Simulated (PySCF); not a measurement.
## C2H7NSi2: one change and its effect

System: C2H7NSi2.
Method of run 1: TDDFT PBE0/def2-SVP, vertical, gas phase, core orbitals frozen in the response (PySCF 2.14.0).

The geometry comes from this level: PBE0-D3(BJ)/def2-SVP. Text and figures count atoms from 1; the logs count them from 0 in places.

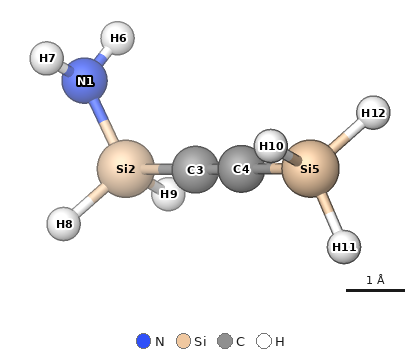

**Figure 1.** The structure (ball-and-stick view, seen at a tilt; atoms are numbered from 1 in the order of the input). Bond lengths as drawn: C–C 1.23 Å, C–Si 1.83 to 1.85 Å, H–N 1.01 Å, H–Si 1.49 Å and N–Si 1.73 Å.

## Input file, run 1
```
{"job": {"kind": "uv", "xc": "PBE0", "basis": "def2-SVP"}, "charge": 0, "multiplicity": 1}
N     -2.627534     1.200769     0.351867
Si    -1.934542    -0.332056    -0.031382
C     -0.084140    -0.373442    -0.043816
C      1.141717    -0.377574    -0.048819
Si     2.974410    -0.400091    -0.063650
H     -2.544473     1.958201    -0.317729
H     -2.540863     1.555710     1.298098
H     -2.384035    -1.318341     0.990791
H     -2.386704    -0.723132    -1.396048
H      3.492124    -0.057539     1.293328
H      3.453342    -1.759570    -0.447373
H      3.480340     0.598574    -1.050051
```

The first line tells a small driver script what to run in PySCF; the rest is the geometry in Å.

Launched with:
```bash
OMP_NUM_THREADS=1 python <driver script> task.json out
```

Hardware: 1 CPU thread, shared host.

## Output (run 1)
```
coarse grid: 10824 points
cycle   1  E = -713.2964662294  dE =  1.646e-01  |g| = 4.627e-01  |ddm| = 3.474e+00
cycle   2  E = -713.2772206086  dE =  1.925e-02  |g| = 5.400e-01  |ddm| = 9.438e-01
cycle   3  E = -713.3475770046  dE = -7.036e-02  |g| = 5.827e-02  |ddm| = 5.264e-01
cycle   4  E = -713.3482109818  dE = -6.340e-04  |g| = 2.826e-02  |ddm| = 7.414e-02
cycle   5  E = -713.3483874383  dE = -1.765e-04  |g| = 1.346e-02  |ddm| = 3.258e-02
cycle   6  E = -713.3484315421  dE = -4.410e-05  |g| = 3.862e-03  |ddm| = 1.287e-02
cycle   7  E = -713.3484357502  dE = -4.208e-06  |g| = 2.621e-04  |ddm| = 3.790e-03
final grid: 94864 points
cycle   8  E = -713.4355219539  dE = -8.802e-06  |g| = 5.405e-03  |ddm| = 1.809e-02
cycle   9  E = -713.4355178185  dE =  4.135e-06  |g| = 6.985e-03  |ddm| = 1.074e-02
cycle  10  E = -713.4355290779  dE = -1.126e-05  |g| = 4.810e-04  |ddm| = 5.916e-03
cycle  11  E = -713.4355291481  dE = -7.017e-08  |g| = 9.853e-05  |ddm| = 6.311e-04
cycle  12  E = -713.4355291505  dE = -2.387e-09  |g| = 3.808e-05  |ddm| = 1.254e-04
cycle  13  E = -713.4355291507  dE = -1.673e-10  |g| = 2.964e-05  |ddm| = 5.055e-05
converged SCF energy = -713.4355291507

Static polarisability (au): isotropic 76.869, principal 59.092 60.928 110.588

Singlet excitations
state   eV       nm        f      main configurations
  1   5.4442    227.7   0.00057   H-1->L 0.72, H->L+1 0.13, H-2->L+1 0.12
  2   5.6572    219.2   0.02808   H->L 0.57, H-1->L+1 0.30, H-2->L 0.10
  3   5.6989    217.6   0.00239   H->L+1 0.50, H-1->L 0.24, H-2->L+1 0.24
  4   6.0267    205.7   0.04556   H-2->L 0.47, H->L 0.34, H-1->L+1 0.17
  5   6.3244    196.0   0.00217   H-2->L+1 0.62, H->L+1 0.36
  6   7.6315    162.5   0.73538   H->L+3 0.40, H-2->L 0.24, H-1->L+1 0.22
  7   7.7248    160.5   0.57641   H->L+3 0.45, H-1->L+1 0.21, H-2->L 0.11
  8   7.9892    155.2   0.00317   H-3->L 0.88
  9   8.0001    155.0   0.01374   H->L+2 0.67, H-2->L+2 0.26
 10   8.0605    153.8   0.00028   H-1->L+2 0.95

Triplet excitations (Tamm-Dancoff, eV): 4.4236 4.8582 4.8590 5.4754
```

The input of run 2 differs as follows (lines with − go, lines with + come):
```diff
-"basis": "def2-SVP"
+"basis": "6-31G*"
```

Predict how the results change.

The total energy of run 2 is 149.1 kcal/mol lower, which measures the change of settings and not a stability. The HOMO goes from −7.51 to −7.41 eV. The LUMO goes from −0.56 to −0.42 eV. The dipole moment goes from 1.43 to 1.46 D. The strongest computed line goes from 7.63 to 7.67 eV (the strongest in each run, whichever transition that is). The SCF takes 14 iterations against 13. The basis functions go from 113 to 92.

## Output (run 2)
```
coarse grid: 10824 points
cycle   1  E = -713.6743892955  dE =  2.018e-01  |g| = 4.770e-01  |ddm| = 3.196e+00
cycle   2  E = -713.6535439700  dE =  2.085e-02  |g| = 5.566e-01  |ddm| = 9.696e-01
cycle   3  E = -713.7297194949  dE = -7.618e-02  |g| = 5.770e-02  |ddm| = 5.209e-01
cycle   4  E = -713.7303154528  dE = -5.960e-04  |g| = 2.912e-02  |ddm| = 7.135e-02
cycle   5  E = -713.7305044535  dE = -1.890e-04  |g| = 1.352e-02  |ddm| = 3.348e-02
cycle   6  E = -713.7305486444  dE = -4.419e-05  |g| = 3.980e-03  |ddm| = 1.242e-02
cycle   7  E = -713.7305530429  dE = -4.398e-06  |g| = 2.285e-04  |ddm| = 3.644e-03
final grid: 94864 points
cycle   8  E = -713.6730590589  dE = -1.078e-05  |g| = 5.969e-03  |ddm| = 1.297e-02
cycle   9  E = -713.6730542052  dE =  4.854e-06  |g| = 7.685e-03  |ddm| = 1.176e-02
cycle  10  E = -713.6730680081  dE = -1.380e-05  |g| = 5.614e-04  |ddm| = 6.239e-03
cycle  11  E = -713.6730680982  dE = -9.009e-08  |g| = 1.510e-04  |ddm| = 7.522e-04
cycle  12  E = -713.6730681007  dE = -2.451e-09  |g| = 1.163e-04  |ddm| = 1.797e-04
cycle  13  E = -713.6730681042  dE = -3.493e-09  |g| = 1.798e-05  |ddm| = 9.432e-05
cycle  14  E = -713.6730681043  dE = -9.572e-11  |g| = 1.665e-06  |ddm| = 1.817e-05
converged SCF energy = -713.6730681043

Static polarisability (au): isotropic 71.721, principal 53.224 55.572 106.368

Singlet excitations
state   eV       nm        f      main configurations
  1   5.4249    228.5   0.00058   H-1->L 0.80, H->L+1 0.09
  2   5.6624    219.0   0.03350   H->L 0.59, H-1->L+1 0.31, H-2->L 0.08
  3   5.7312    216.3   0.00172   H->L+1 0.55, H-2->L+1 0.27, H-1->L 0.17
  4   6.0593    204.6   0.04858   H-2->L 0.52, H->L 0.30, H-1->L+1 0.15
  5   6.4729    191.5   0.00133   H-2->L+1 0.64, H->L+1 0.35
  6   7.6709    161.6   0.62649   H-1->L+1 0.22, H->L+3 0.21, H->L+2 0.21
  7   7.7676    159.6   0.36391   H->L+2 0.51, H-2->L+2 0.20, H-1->L+1 0.11
  8   7.7997    159.0   0.00248   H-1->L+2 0.98
  9   7.8854    157.2   0.22644   H->L+3 0.63, H-1->L+1 0.10, H-2->L+3 0.10
 10   8.0845    153.4   0.00128   H-3->L 0.67, H-1->L+3 0.26

Triplet excitations (Tamm-Dancoff, eV): 4.4054 4.8466 4.8548 5.4860
```

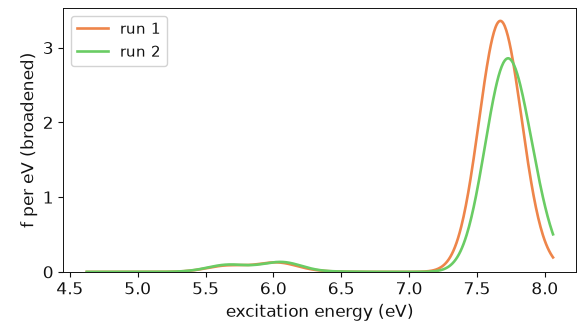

**Figure 2.** Absorption of the two runs from their computed states, each broadened by a Gaussian of 0.35 eV full width; the range ends where the shorter list of states ends.

## The two runs side by side

| quantity | run 1 | run 2 |
| --- | --- | --- |
| outcome | converged | converged |
| total energy (hartree) | −713.435529 | −713.673068 |
| HOMO (eV) | −7.51 | −7.41 |
| LUMO (eV) | −0.56 | −0.42 |
| dipole moment (D) | 1.43 | 1.46 |
| lowest excitation (eV) | 5.44 | 5.42 |
| SCF iterations | 13 | 14 |
| strongest computed line (eV) | 7.63 | 7.67 |
| basis functions | 113 | 92 |
| wall time (shared host) | 18 s | 15 s |

Hardware used for the timed runs behind this: one thread of Arm Neoverse N1. The machines were shared with other jobs.
